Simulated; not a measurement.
# What other settings do to the phonons of PtSe2 monolayer (2H)

Which inputs matter for the phonons of PtSe2 monolayer (2H), and which break the run?

Calculated with an electronic-structure code; DFT PBE, scalar-relativistic, plane waves, PAW.

## 1. The structure

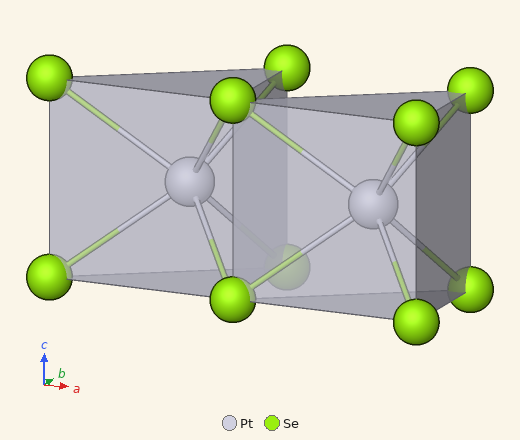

Start, viewed slightly off an axis; platinum light grey, selenium green. 2×1×1 cells are drawn. Some periodic images of atoms are drawn too.

The cell holds 3 atoms: 1 Pt and 2 Se. Its edges and angles: a = 3.640 Å, b = 3.640 Å, c = 30.460 Å, α = 90.0°, β = 90.0°, γ = 120.0°. Vacuum lies along c.

## 2. Zone-centre response

The cell comes from relaxations at this level that are not shown. The zone centre comes first: it holds the modes that light can see, as far as symmetry allows. No field response is asked, since the mesh shows no gap.

input.yaml reads:

```yaml
crystal:
  lattice:
    - [3.6403644546, 0.0, 0.0]
    - [-1.8201822273, 3.1526480967, 0.0]
    - [0.0, 0.0, 30.46]
  atoms:
    - { symbol: Pt, position: [0.3333333333, 0.6666666667, 0.3282994091] }
    - { symbol: Se, position: [0.6666666667, 0.3333333333, 0.3765500768] }
    - { symbol: Se, position: [0.6666666667, 0.3333333333, 0.2800487414] }
  periodic: [true, true, false]
kpoints:
  mp_grid: { grid: [18, 18, 1] }
hamiltonian:
  xc: pbe
scf:
  occupations: { method: methfessel_paxton, width: 0.2 }
output:
  eigenvalues: true
phonons:
  method: dfpt
```

Command:

```
dft run input.yaml --threads 4 --pin off --max-ram 14336MiB --backend cpu --events-out ev --progress --plain --runs-dir out
```

Numbers of over 12 decimals in the logs are rounded to 6 here.

The log of the run:

```text
Warning: crystal.symmetry: narrowed to the stabiliser of the run's FFT grids — unitary ops 12 → 6. A phonons.method: dfpt run fills in the rows of the dynamical matrix that it does not solve by its symmetry operations, which is exact only for operations that map its FFT grids onto themselves: filled in by any other, the frequencies could depend on the order in which like atoms are typed, or, by more than the grids' own error, on where the crystal sits among the grids' points. Excluded: 6 operations. The run can therefore solve more perturbations, solve them on more k-points, or both, and cost more. [rest of the remark cut]
Engine: dft, aarch64-unknown-linux-gnu
Pseudopotentials: kind: paw
Pseudopotential: Pt, paw, valence charge 18, recommended cutoff 420 eV (normal), Pt.paw
Pseudopotential: Se, paw, valence charge 16, recommended cutoff 420 eV (normal), Se.paw
Functional definition: PBE
  parameter kappa = 0.804
  parameter beta = 0.066725
  exchange = pbe_x(kappa = kappa, mu = beta*pi^2/3)
  correlation = pbe_c(beta = beta)
Crystal: 3 atoms, lattice volume = 349.583 Å³
Basis set: ecut = 420 eV, 6773 PW (Γ), exchange–correlation on 50×50×432 points (8 copies of the dense FFT grid, shifted against one another)
Bands: 30, of which v1, the nominal top of the filled ones, is band 25 counted from 1 (24 counted from 0)
Symmetry: 12 space group operations
k-points: 91 of 324 (irreducible under 2 space group operations, time reversal used)
Non-local potential: Pt, projectors of the file, l = 0: 3, l = 1: 2, l = 2: 2, l = 3: 1
Non-local potential: Se, projectors of the file, l = 0: 2, l = 1: 2, l = 2: 3, l = 3: 1
PAW form: soft (Blöchl's): semilocal exchange-correlation on the pseudo side does not see the compensation charge
PAW one-centre angular grid: Pt, 590 points (default); XC on 64 Gauss nodes
PAW one-centre angular grid: Se, 590 points (default); XC on 64 Gauss nodes
Initial density: superposition of atomic densities (neutral atoms: chi_scale 0, normalization atom), corrected by the library's trained network
Initial wavefunctions: pseudopotential atomic-orbital guess
Functional: x = pbe(κ = 0.804, μ = 0.219515), c = pbe(β = 0.066725)
SCF iter   1: F=—  HF=-23460.999630 eV  |F-HF|=—  |Δ(HF+E_count)|=         —  Δρ=2.49e-3  dr2=2.28e-2  ethr=1.77e-3  ⟨swp⟩=11.7  Hψ=15773  notcnv=0
preconditioner: auto → LDOS  [metal: Δε(μ)=0.045 eV  Ē_g=8.870 eV  σ=0.200 eV  W_gap=0.19  n_scr=18 (ndim 8)  ℏωp=9.3 eV  f_vac=0.782  D(μ)=2.31/eV (n_scr^D=10)  β→1.0]
SCF iter   2: F=—  HF=-23460.993179 eV  |F-HF|=—  |Δ(HF+E_count)|=   6.45e-3  S|Δr|=    0.00e0  Δρ=5.54e-4  dr2=1.69e-3  ethr=4.57e-5  ⟨swp⟩=3.2  Hψ=6888  notcnv=0
SCF iter   3: F=—  HF=-23460.993567 eV  |F-HF|=—  |Δ(HF+E_count)|=   3.89e-4  S|Δr|=    0.00e0  Δρ=3.81e-4  dr2=9.93e-4  ethr=3.39e-6  ⟨swp⟩=4.0  Hψ=6970  notcnv=0
SCF iter   4: F=—  HF=-23460.993283 eV  |F-HF|=—  |Δ(HF+E_count)|=   2.85e-4  S|Δr|=    0.00e0  Δρ=6.99e-5  dr2=2.00e-5  ethr=1.99e-6  ⟨swp⟩=3.2  Hψ=5502  notcnv=0
SCF iter   5: F=—  HF=-23460.993294 eV  |F-HF|=—  |Δ(HF+E_count)|=   1.10e-5  S|Δr|=    0.00e0  Δρ=1.38e-5  dr2=2.46e-6  ethr=3.99e-8  ⟨swp⟩=4.4  Hψ=6829  notcnv=0
SCF iter   6: F=—  HF=-23460.993399 eV  |F-HF|=—  |Δ(HF+E_count)|=   1.06e-4  S|Δr|=    0.00e0  Δρ=5.47e-6  dr2=3.61e-7  ethr=4.91e-9  ⟨swp⟩=2.2  Hψ=4743  notcnv=0
SCF iter   7: F=—  HF=-23460.993399 eV  |F-HF|=—  |Δ(HF+E_count)|=   4.94e-8  S|Δr|=    0.00e0  Δρ=1.72e-6  dr2=2.55e-8  ethr=7.21e-10  ⟨swp⟩=3.0  Hψ=5668  notcnv=0
SCF iter   8: F=—  HF=-23460.993400 eV  |F-HF|=—  |Δ(HF+E_count)|=   1.84e-7  S|Δr|=    0.00e0  Δρ=2.63e-7  dr2=3.68e-10  ethr=5.10e-11  ⟨swp⟩=3.3  Hψ=4542  notcnv=0
SCF iter   9: F=—  HF=-23460.993400 eV  |F-HF|=—  |Δ(HF+E_count)|=   2.63e-9  S|Δr|=    0.00e0  Δρ=5.43e-8  dr2=1.06e-11  ethr=1.00e-12  ⟨swp⟩=3.8  Hψ=6279  notcnv=0
SCF iter  10: F=-23460.993400 eV  HF=-23460.993400 eV  |F-HF|=7.28e-12  |Δ(HF+E_count)|=  3.78e-10  S|Δr|=    0.00e0  Δρ=1.39e-8  dr2=6.30e-13  ethr=1.00e-12  ⟨swp⟩=14.9  Hψ=19606  notcnv=0
SCF 1 converged in 10 iterations: F = -23460.993400 eV  dr2 = 6.30e-13
  greatest PAW one-centre occupation: 1.000 electrons in one spin orbital (limit 2), on the Pt atom at site 0 (counted from 0), in its partial waves of l = 0
DFPT response loops at Γ: preconditioner auto → none (partly filled bands, converged f_vac=0.781); β = 0.50; Broyden in place of MSR1
SCF converged after 10 iterations
Stability not checked: this state was not tested for a lower state beside it, because cold or Methfessel-Paxton smearing, or corrected tetrahedra, fill the levels in a way that the test cannot read (fill_not_monotonic; see scf.lower_state_search)
Free energy (F): -23460.993400 eV
Harris-Foulkes:  -23460.993400 eV  (|F-HF|=7.28e-12)
Internal energy: -23460.990509 eV  (E = F + TS)
E sigma→0 (E₀):  -23460.992677 eV
Entropy (-TS):   -0.002891 eV (-0.964 meV/atom)
Fermi energy:    -4.712665 eV
Step filling:    the computed levels leave a gap of 0.0000 eV = 0.0 smearing widths at the electron count; against every level under it full and every level over it empty, smearing changes F+E_penalty+E_count by -3.437 meV and its σ→0 estimate by -2.715 meV
--- Per-component energies (eV) ---
  E_band       = -1843.481181
  E_kinetic    = 871.242365
  E_local      = -128134.017602  (includes V_loc(G=0)·N_el)
  E_nonlocal   = -988.356805
  E_hartree    = 63379.459775
  E_xc         = -468.021041
  E_vxc        = -496.265543  (∫ρ·V_xc dr)
  E_paw        = -13278.959066  (= ΣΔE_a)
  E_vpaw       = 144.997843  (= ΣTr[D̂ρ^β])
  E_aug_tail   = -0.000996  (compensation charges beyond the density's cutoff)
  E_ewald      = 55157.662862
  E_smearing   = -0.002891  (= −TS)
  E_closure    = -0.000000  (closes the sum)
  Σ components = -23460.993400   (vs F -23460.993400, Δ=0.00e0)
--- Band table (eV; the first three rows and the last of 91) ---
  k-point 0: bands = [... 21 lower, -7.2118, -6.1919, -4.1392, -4.1392, -3.9130, -3.9130, -2.1026, -0.4058, ... 1 higher]
  k-point 1: bands = [... 21 lower, -7.2469, -6.1504, -4.2766, -4.1087, -4.0948, -3.9848, -1.8792 (-1.8792°), -0.3502, ... 1 higher]
  k-point 2: bands = [... 21 lower, -7.3527, -6.0602, -4.5897, -4.4732, -4.1856, -4.0239, -1.3935 (-1.3935°), -0.2069, ... 1 higher]
  k-point 90: bands = [... 21 lower, -8.0786, -7.3611, -7.0960, -5.5976, -4.3294, -3.4851, -0.4507, 1.3387, ... 1 higher]
  ° read free of the cell's end (the report's vacuum.weakly_bound_levels)
--- Phonons (Γ-DFPT): 6 representative perturbations + reference, on 91 of 324 k-points (Σ response iterations 32) ---
  ASR residual: 1.401e-4 → 0.000e0 eV/Å²; symmetrization residual: 5.029e-5 eV/Å²
  The last average, over the group as it would stand without the narrowing to the FFT grids, took up to 7.469e-6 eV/Å² of the zone centre's force constants
  ASR residual per site (eV/Å²): 1.40e-4 2.80e-5 4.88e-5
  Γ frequencies (cm⁻¹): 0.00 0.00 0.00 101.89 101.89 110.98 110.98 124.42 190.63
  non-analytic LO–TO correction: not included (Born effective charges unavailable; polar crystals: no LO–TO splitting at Γ)
```

Wall time 4.5 min (4 threads of Arm Neoverse V1, shared host); peak memory 2.9 GiB.

This step gave:

```
gap on the k-mesh                                       : 0 eV
sum-rule residual before enforcement                    : 1.40e-4 eV/Å²
point group                                             : -6m2
area per atom                                           : 3.826 Å²
highest optical mode at the zone centre (no LO-TO term) : 190.6 cm⁻¹
lowest optical zone-centre mode                         : 101.9 cm⁻¹
```

Patterns of degenerate modes are one choice out of their space. The modes at Γ (shares of kinetic energy by element, %):

```tsv
mode	frequency (cm⁻¹)	symmetry	Pt %	Se %
1	0.0	acoustic	55	45
2	0.0	acoustic	55	45
3	0.0	acoustic	55	45
4	101.9	E''	0	100
5	101.9	E''	0	100
6	111.0	E'	45	55
7	111.0	E'	45	55
8	124.4	A2''	45	55
9	190.6	A1'	0	100
```

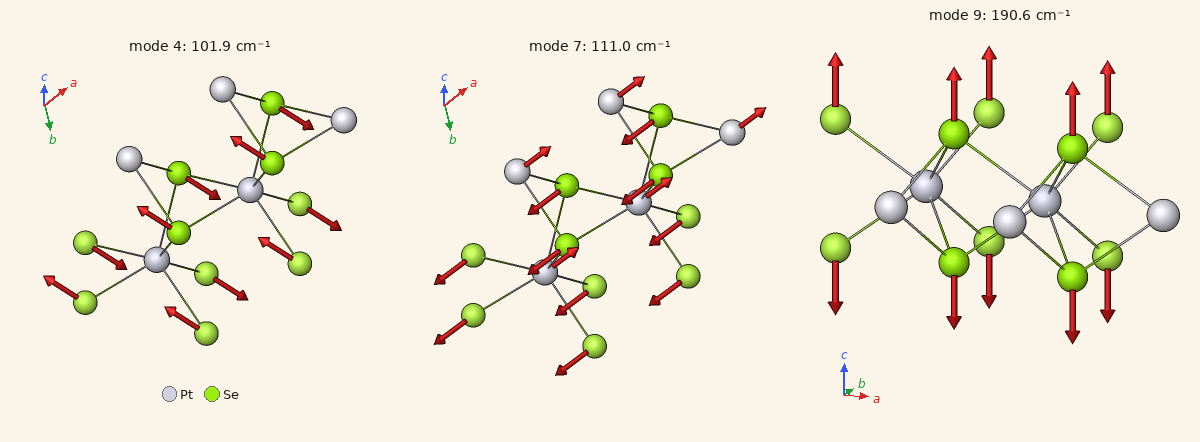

Displacement patterns of modes 4, 7 and 9 at Γ; arrows are exaggerated. 2×1×1 cells are drawn. Some periodic images of atoms are drawn too.

Before it was imposed, the acoustic sum rule was missed by 1.4e-4 eV/Å². Small misses are needed for a sound result but don't prove that mesh and cutoff are converged. The lowest optical mode is real, 102 cm⁻¹.

## 3. Phonons on a q mesh

Stability and thermal properties need the whole zone. Linear response on a 4×4×1 q mesh gives force constants as far as a supercell of that size would.

input.yaml, as its differences from that of step 2:

```diff
@@ -11,3 +11,3 @@
 kpoints:
-  mp_grid: { grid: [18, 18, 1] }
+  mp_grid: { grid: [20, 20, 1] }
 hamiltonian:
@@ -20 +20,10 @@
   method: dfpt
+  qmesh: [4, 4, 1]
+  temperatures: { t_max: 1000, t_step: 50 }
+  qpath:
+    path:
+      - [0.0, 0.0, 0.0]
+      - [0.5, 0.0, 0.0]
+      - [0.33333333, 0.33333333, 0.0]
+      - [0.0, 0.0, 0.0]
+    npoints: 10
```

The log of the run:

```text
[...]
Crystal: 3 atoms, lattice volume = 349.583 Å³
Basis set: ecut = 420 eV, 6773 PW (Γ), exchange–correlation on 50×50×432 points (8 copies of the dense FFT grid, shifted against one another)
Bands: 30, of which v1, the nominal top of the filled ones, is band 25 counted from 1 (24 counted from 0)
Symmetry: 12 space group operations
k-points: 44 of 400 (irreducible under 6 space group operations, time reversal used)
[...]
SCF iter   1: F=—  HF=-23461.000645 eV  |F-HF|=—  |Δ(HF+E_count)|=         —  Δρ=2.45e-3  dr2=2.25e-2  ethr=1.77e-3  ⟨swp⟩=11.3  Hψ=7449  notcnv=0
[...]
SCF iter  10: F=-23460.993936 eV  HF=-23460.993936 eV  |F-HF|=0.00e0  |Δ(HF+E_count)|=   1.55e-9  S|Δr|=    0.00e0  Δρ=1.66e-8  dr2=8.76e-13  ethr=1.00e-12  ⟨swp⟩=14.8  Hψ=9238  notcnv=0
SCF 1 converged in 10 iterations: F = -23460.993936 eV  dr2 = 8.76e-13
[...]
phonons: the bands overlap, so this run is a metal and interpolates without the dipole-dipole term. If the crystal is really an insulator or semiconductor, its LO-TO splitting is missing
NSCF: frozen V_eff on 44 k-points
[...]
DFPT response loops at q = (0, 0, 0) (fractional): preconditioner auto → none (partly filled bands, converged f_vac=0.781); β = 0.50; Broyden in place of MSR1
[...]
SCF converged after 10 iterations
[...]
Free energy (F): -23460.993936 eV
[...]
Internal energy: -23460.993442 eV  (E = F + TS)
E sigma→0 (E₀):  -23460.993813 eV
Entropy (-TS):   -0.000494 eV (-0.165 meV/atom)
Fermi energy:    -4.711208 eV
[...]
--- Band table (eV; the first three rows and the last of 44) ---
  k-point 0: bands = [... 21 lower, -7.2142, -6.1940, -4.1421, -4.1421, -3.9162, -3.9162, -2.1052, -0.4065, ... 1 higher]
  k-point 1: bands = [... 21 lower, -7.2427, -6.1601, -4.2548, -4.1173, -4.0667, -3.9746, -1.9207 (-1.9207°), -0.3611, ... 1 higher]
  k-point 2: bands = [... 21 lower, -7.3284, -6.0801, -4.5260, -4.3956, -4.1399, -4.0473, -1.5013 (-1.5013°), -0.2432, ... 1 higher]
  k-point 43: bands = [... 21 lower, -8.0181, -7.8579, -7.6229, -5.4959, -4.2294, -3.5522, -0.3126, 0.3894, ... 1 higher]
  ° read free of the cell's end (the report's vacuum.weakly_bound_levels)
--- Phonons (Γ-DFPT): 6 representative perturbations + reference (Σ response iterations 34) ---
  ASR residual: 1.138e-4 → 0.000e0 eV/Å²; symmetrization residual: 3.432e-5 eV/Å²
[...]
ASR residual per site (eV/Å²): 1.14e-4 5.20e-5 1.69e-5
  Γ frequencies (cm⁻¹): 0.00 0.00 0.00 102.17 102.17 110.23 110.23 125.87 191.83
--- Phonons (arbitrary-q DFPT): 4 irreducible q on the 4×4×1 mesh ---
  q = [0.0000, 0.0000, 0.0000] (star 1, of the zone-centre solve; hermiticity 1.04e-5, symmetrization 1.14e-11, taken by the last average 2.79e-6): 0.00 0.00 0.00 102.17 102.17 110.23 110.23 125.87 191.83
  q = [0.0000, 0.2500, 0.0000] (star 6, 9 solved perturbations on 210 of 400 k-point pairs; hermiticity 5.18e-6, symmetrization 9.31e-9, taken by the last average 3.79e-6): -36.59 19.17 24.42 73.36 86.69 93.00 106.70 121.45 188.25
[...]
q = [0.2500, 0.2500, 0.0000] (star 6, 6 solved perturbations in 1830 linear systems a pass and spin channel, the states on 400 of 400 k-point pairs; hermiticity 3.58e-6, symmetrization 6.05e-9, taken by the last average 2.49e-6): 36.59 39.08 62.84 87.84 119.61 122.87 134.61 138.59 181.34
  sum rule: each row above includes the acoustic sum rule's correction from the zone centre's row sums; it moved no ω² by more than (0.42 cm⁻¹)²
  mesh force constants: q→R imaginary residual 3.59e-18; ASR residual 1.138e-4 → 0.000e0 eV/Å²; symmetrization residual 6.217e-15 eV/Å²
  interpolated dispersion: 31 rows × 9 modes
  density of states and harmonic sums: on the 20×20×1 q-mesh, interpolated from the force constants of a 4×4×1 supercell (no non-analytic term)
  largest difference from the sums on the solved wave vectors: F 4.57e-2 eV, S 5.99e-5 and C_V 1.43e-5 eV/K
  zero-point energy: 0.052526 eV/cell   skipped modes (ω ≤ 0): 19, of them read as no rigid motion or as one in doubt: 16 (3.900e-1 modes/cell left out, lowest -44.67 cm⁻¹)   left out of the sums: 4.42e-2 of the cell's modes: C_V's classical limit lies that fraction below 3 k_B per atom; for a crystal, a wire or a layer, F and S can be off by more, and a phonons.interpolated_qmesh denser along its periods is the remedy for the sampling
```

Elapsed: 35 min, on 4 threads; peak memory 7.5 GiB; 2.3 h of CPU time.

This step gave:

| Property | Result |
| --- | --- |
| sum-rule residual before enforcement | 1.14e-4 eV/Å² |
| lowest frequency on the path | -44.44 cm⁻¹ |
| highest frequency on the path or at a solved wavevector | 191.8 cm⁻¹ |
| highest optical mode at the zone centre (no LO-TO term) | 191.8 cm⁻¹ |
| lowest optical zone-centre mode | 102.2 cm⁻¹ |
| lowest mode on the q mesh (acoustic modes at Γ apart) | -36.59 cm⁻¹ |

Frequencies (cm⁻¹) solved at each irreducible wavevector; negative means imaginary. Frequencies by wavevector, by row:

```tsv
q in reciprocal lattice units	star	mode 1	mode 2	mode 3	mode 4	mode 5	mode 6	mode 7	mode 8	mode 9
0 0 0	1	0	0	0	102.2	102.2	110.2	110.2	125.9	191.8
0 0.25 0	6	-36.6	19.2	24.4	73.4	86.7	93	106.7	121.5	188.2
0 -0.5 0	3	53.5	59	68.2	86.9	126.4	127.4	137.2	140	175.2
0.25 0.25 0	6	36.6	39.1	62.8	87.8	119.6	122.9	134.6	138.6	181.3
```

Symmetry leaves 4 wavevectors to solve. The lowest mode among them, the acoustic zeros apart, lies at q = (0, 0.25, 0) and is imaginary, 36.6i cm⁻¹, so the energy falls along it. Between them the interpolated path dips to 44i cm⁻¹.

## 4. Test: looser force threshold

The change under test: looser force threshold. Small displacements give small forces, which a loose threshold can swamp. Against the base run the input also has finite displacements, to which this key belongs, in place of linear response, in the unit cell, a 18×18×1 k mesh and a cap on SCF iterations.

input.yaml, the sections that differ from step 3:

```yaml
kpoints:
  mp_grid: { grid: [18, 18, 1] }
scf:
  occupations: { method: methfessel_paxton, width: 0.2 }
  max_iter: 90
phonons:
  method: fd
  supercell: [1, 1, 1]
  dr2_threshold: 0.0001
  amplitude: 0.002
# crystal, hamiltonian, output: as in step 3
```

The log of the run:

```text
Warning: phonons.dr2_threshold = 1e-4 eV is looser than this run's default, which is 1e-7 eV or tighter. The error in the forces grows as the threshold's square root, so leave the key out unless less accurate forces are enough
[...]
Crystal: 3 atoms, lattice volume = 349.583 Å³
Basis set: ecut = 420 eV, 6773 PW (Γ), exchange–correlation on 50×50×432 points (8 copies of the dense FFT grid, shifted against one another)
Bands: 30, of which v1, the nominal top of the filled ones, is band 25 counted from 1 (24 counted from 0)
Symmetry: 12 space group operations
k-points: 37 of 324 (time reversal used)
[...]
SCF iter   1: F=—  HF=-23461.000077 eV  |F-HF|=—  |Δ(HF+E_count)|=         —  Δρ=2.49e-3  dr2=2.30e-2  ethr=1.77e-3  ⟨swp⟩=11.6  Hψ=6366  notcnv=0
[...]
SCF iter   5: F=-23460.993398 eV  HF=-23460.993400 eV  |F-HF|=1.93e-6  |Δ(HF+E_count)|=   1.61e-5  S|Δr|=    0.00e0  Δρ=1.34e-5  dr2=2.49e-6  ethr=3.91e-8  ⟨swp⟩=18.9  Hψ=8645  notcnv=0
SCF 1 converged in 5 iterations: F = -23460.993398 eV  dr2 = 2.49e-6
[...]
Symmetry: 2 space group operations
k-points: 91 of 324 (time reversal used)
[...]
iter 1 solved again at ethr=3.03e-8 eV; its pass at ethr=3.10e-3 eV (dr2=1.51e-5 eV) is discarded
[...]
SCF iter   2: F=-23460.993390 eV  HF=-23460.993392 eV  |F-HF|=1.89e-6  |Δ(HF+E_count)|=   4.68e-6  S|Δr|=    0.00e0  Δρ=1.92e-5  dr2=2.06e-6  ethr=2.82e-8  ⟨swp⟩=9.1  Hψ=15728  notcnv=0
SCF 2 converged in 2 iterations: F = -23460.993390 eV  dr2 = 2.06e-6
[...]
SCF iter   2: F=-23460.993386 eV  HF=-23460.993396 eV  |F-HF|=9.94e-6  |Δ(HF+E_count)|=   4.81e-6  S|Δr|=    0.00e0  Δρ=3.55e-5  dr2=7.31e-6  ethr=3.05e-8  ⟨swp⟩=9.7  Hψ=17269  notcnv=0
SCF 3 converged in 2 iterations: F = -23460.993386 eV  dr2 = 7.31e-6
[...]
SCF iter   2: F=-23460.993390 eV  HF=-23460.993391 eV  |F-HF|=1.58e-6  |Δ(HF+E_count)|=   1.69e-6  S|Δr|=    0.00e0  Δρ=2.81e-5  dr2=2.41e-6  ethr=8.12e-8  ⟨swp⟩=7.3  Hψ=19417  notcnv=0
SCF 4 converged in 2 iterations: F = -23460.993390 eV  dr2 = 2.41e-6
[...]
SCF iter   2: F=-23460.993385 eV  HF=-23460.993394 eV  |F-HF|=9.05e-6  |Δ(HF+E_count)|=   5.16e-6  S|Δr|=    0.00e0  Δρ=3.47e-5  dr2=6.61e-6  ethr=2.70e-8  ⟨swp⟩=9.4  Hψ=17146  notcnv=0
SCF 5 converged in 2 iterations: F = -23460.993385 eV  dr2 = 6.61e-6
WARN: the harmonic batch's force constants are those of the typed 0.002 Å and are not confirmed by those of another step (scf.occupations.method, Limitations): at a shorter step the SCFs' stop would leave too much of the work: a tighter phonons.dr2_threshold lets one be taken
SCF converged after 5 iterations
[...]
Free energy (F): -23460.993398 eV
[...]
Internal energy: -23460.990507 eV  (E = F + TS)
E sigma→0 (E₀):  -23460.992675 eV
Entropy (-TS):   -0.002891 eV (-0.964 meV/atom)
Fermi energy:    -4.709926 eV
[...]
--- Forces (eV/Å), atoms counted from 1 ---
  atom   1  Pt    -0.00000000     0.00000000     0.00000000
  atom   2  Se    -0.00000000    -0.00000000    -0.00002817
  atom   3  Se    -0.00000000     0.00000000     0.00002817
  max |Σ_I F_I| component: 1.97e-17 eV/Å
--- Band table (eV; the first three rows and the last of 37) ---
  k-point 0: bands = [... 21 lower, -7.2090, -6.1895, -4.1365, -4.1365, -3.9102, -3.9102, -2.0999, -0.4045, ... 1 higher]
  k-point 1: bands = [... 21 lower, -7.2441, -6.1481, -4.2739, -4.1059, -4.0920, -3.9820, -1.8765 (-1.8765°), -0.3488, ... 1 higher]
  k-point 2: bands = [... 21 lower, -7.3498, -6.0578, -4.5870, -4.4704, -4.1828, -4.0211, -1.3909 (-1.3909°), -0.2052, ... 1 higher]
  k-point 36: bands = [... 21 lower, -8.1560, -7.8250, -7.6490, -5.4787, -4.2279, -3.5489, -0.2439, 0.2981, ... 1 higher]
  ° read free of the cell's end (the report's vacuum.weakly_bound_levels)
--- Phonons: 4 displaced members + reference (amplitude 0.002 Å, Σ member SCF iterations 8) ---
  symmetry images taken by strict's conditions (phonons.symmetry_images: auto; settled by no image being taken that strict refuses)
  ASR residual: 2.829e-1 → 0.000e0 eV/Å²; symmetrization residual: 1.652e-2 eV/Å²
  largest component of a force at the reference: 2.8e-5 eV/Å
  ASR residual per site (eV/Å²): 2.83e-1 2.13e-2 2.13e-2
  Γ frequencies (cm⁻¹): 0.00 0.00 0.00 101.81 101.81 111.53 111.53 123.14 195.11
[...]
zero-point energy: 0.053347 eV/cell   skipped modes (ω ≤ 0): 3   left out of the sums: 8.33e-4 of the cell's modes: C_V's classical limit lies that fraction below 3 k_B per atom; for a crystal, a wire or a layer, F and S can be off by more, and a phonons.interpolated_qmesh denser along its periods is the remedy for the sampling
```

Elapsed: 50 s, on 4 threads; peak memory 1.2 GiB; 3.3 min of CPU time.

The run finished. A setting was moved off its sound value on purpose, so it serves as a test and not as the result.

The fault put into the input: a force threshold too loose for the displacement.

(Part 1 of 2 ends here.)

[Logs are printed without paths, hosts, clocks, repeated set-up lines and the standing remarks that a program may print on its own settings, such as how far it seeks lower states.]

[Hosts, paths, dates, database ids (printed as entryN), source tags and the programs' standing remarks are cut or masked in the printed files.]
